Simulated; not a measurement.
**C₂H₁₀AsIn (charge −1): single-point calculation**

- system: C₂H₁₀AsIn, charge −1, multiplicity 2
- method: UHF/x2c-TZVPPall

The geometry comes from this level: PBE0-D4/def2-TZVP.

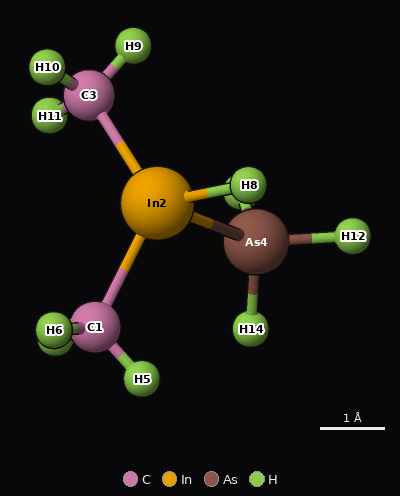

The structure as given in the input (ball-and-stick view, seen at a tilt; atoms are numbered from 1 in the order of the input). Sticks mark near contacts. Bond lengths as drawn: As–H 1.51 Å, As–In 2.97 Å, C–H 1.09 Å, C–In 2.17 Å and H–In 1.74 Å.

### The input
```yaml
crystal:
  periodic: [false, false, false]
  atoms:
    - {symbol: C, position_ang: [-1.480706, 1.616462, -0.293250]}
    - {symbol: In, position_ang: [-0.264898, 0.335714, 0.967699]}
    - {symbol: C, position_ang: [1.888667, 0.600548, 0.985966]}
    - {symbol: As, position_ang: [-0.225351, -1.936988, -0.945630]}
    - {symbol: H, position_ang: [-2.446420, 1.157566, -0.512043]}
    - {symbol: H, position_ang: [-1.668424, 2.562877, 0.220115]}
    - {symbol: H, position_ang: [-0.973522, 1.840260, -1.233693]}
    - {symbol: H, position_ang: [-1.023883, -0.593644, 2.228150]}
    - {symbol: H, position_ang: [2.397669, -0.303478, 1.324767]}
    - {symbol: H, position_ang: [2.151524, 1.409682, 1.672075]}
    - {symbol: H, position_ang: [2.261381, 0.866849, -0.004975]}
    - {symbol: H, position_ang: [-0.717263, -3.315754, -0.567864]}
    - {symbol: H, position_ang: [1.073569, -2.407953, -1.561202]}
    - {symbol: H, position_ang: [-0.985242, -1.861342, -2.251213]}
basis:
  gaussian: {orbitals: x2c-TZVPPall, point_charges: [{charge: -1.00, position_ang: [6.646, -0.778, -0.263]}]}
total_charge: -1
magnetization: {spin_polarized: true, initial_magnetization: 1}
hamiltonian: {xc: {name: HF}}
outputs: {forces: true}
```

Run on 4 threads of Intel Xeon @ 2.50GHz, 15 GiB of memory available, shared host.

Launched with:
```bash
dft run in.yaml --threads 4 --pin off --events-out ev --progress --plain --max-ram 11315MiB
```

### Log
```
Error: YAML parse error: error: line 23 column 1: unknown field `outputs`, expected one of crystal, accuracy, basis, kpoints, hamiltonian, magnetization, projection, total_charge, correlation, batch, efield, external_charges, scf, relax, neb, saddle, md, ramp, phonons, dielectric, real_time, elastic, magnetic_configurations, gw, evaluate, workflow, output, checkpoint, execution
  --> <input>:23:1
   |
21 | magnetization: {spin_polarized: true, initial_magnetization: 1}
22 | hamiltonian: {xc: {name: HF}}
23 | outputs: {forces: true}
   | ^ unknown field `outputs`, expected one of crystal, accuracy, basis, kpoints, hamiltonian, magnetization, projection, total_charge, correlation, batch, efield, external_charges, scf, relax, neb, saddle, md, ramp, phonons, dielectric, real_time, elastic, magnetic_configurations, gw, evaluate, workflow, output, checkpoint, execution
```

### Outcome

- outcome: refused by the program

### Diagnosis

This input holds a deliberate fault: key. The program refused the input: “YAML parse error: error: line 23 column 1: unknown field `outputs`, expected one of crystal, accuracy, basis, kpoints, hamiltonian, magnetization, projection, total_charge, correlation, batch, efield, external_charges, scf, relax, neb, saddle, md, ramp, phonons, dielectric, real_time, elastic, magnetic_configurations, …”

Run time: the run behind this (14 atoms in its input) lasted 0.05 s of wall time on 4 threads of Intel Xeon Platinum 8259CL. The machine was shared, so the time is rough. The program was a development build.
